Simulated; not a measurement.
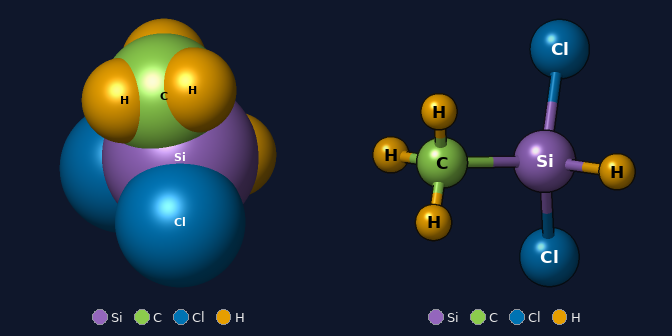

(Drawn from a calculation with the program.)

Both panels show the same species.

> Which formula does it have?

CH4Cl2Si, 8 atoms: 1 carbon, 4 hydrogen, 2 chlorine and 1 silicon.

> How many bonds of each kind are drawn?

3 C–H, 2 Cl–Si, 1 C–Si, 1 Si–H. Sticks follow a distance rule.

> Which point group does it belong to?

Cs.

Timing: the PBE0-D4/def2-TZVP relaxation behind this (8 atoms in its input) took 2.4 s of wall time on 4 threads of AMD EPYC 9R45. The host was shared with other jobs. The program was a development build.
